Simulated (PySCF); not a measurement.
C$_{2}$H$_{7}$F$_{3}$Si$_{2}$

Input file:

```
{"job": {"xc": "PBE0", "basis": "pcSseg-1", "solvent": "methanol", "kind": "nmr", "pop": true}, "charge": 0, "multiplicity": 1}
C      2.372163    -0.330304     0.114501
Si     0.993339     0.658763    -0.730282
F      0.898451     2.068650     0.069269
Si    -1.067532    -0.323095    -0.547145
C     -2.263688     0.064479     0.866857
F     -0.882047    -1.925441    -0.596045
F     -1.876526    -0.130033    -1.927427
H      2.149121    -0.496760     1.165914
H      2.511802    -1.302693    -0.347513
H      3.319338     0.199796     0.064195
H      1.391390     1.086163    -2.072031
H     -3.203995    -0.465504     0.728738
H     -1.855803    -0.230849     1.829573
H     -2.486690     1.126354     0.918679
```

Launched as:

```sh
OMP_NUM_THREADS=1 python ens_run.py task.json out
```

Geometry: GFN2-xTB.

All numbers below come from PBE0/pcSseg-1, SCF density, in a methanol solvent model, non-relativistic in PySCF.

> Predict the electron density and electron localisation function between the atoms.

Si–F (1.61 Å): ρ is about 1.1 e/Å³ halfway; the ELF peaks at about 0.85 in the valence shell of F, 0.6 Å from its nucleus, and is about 0.50 at the midpoint.
C–Si (1.89 Å): the density is about 0.95 e/Å³ at the midpoint; the ELF peaks at about 0.95 between the atoms, as expected for localised, covalent bonding.
C–H (1.09 Å): the density is about 1.9 e/Å³ at the midpoint; the ELF climbs to about 1 towards the hydrogen, as it does in any bond to H; an ordinary covalent bond to hydrogen.

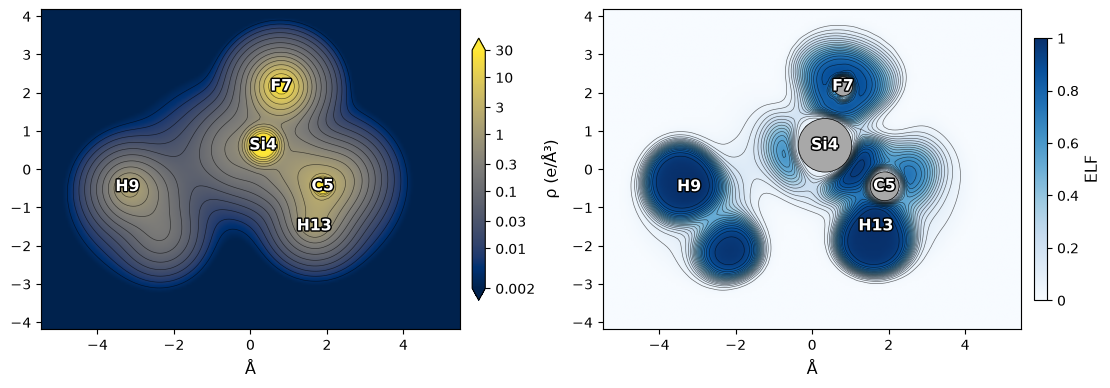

Computed electron density and electron localisation function on the plane of atoms C5, Si4 and F7, in this order. Grey discs cover the atomic cores in the ELF map. 

Time and hardware: the PBE0/pcSseg-1 NMR shielding run behind this (14 atoms in its input) took 42 s of wall time on one thread of Arm Neoverse N1, with a peak memory of 0.86 GiB. The host was shared, so the time is rough.
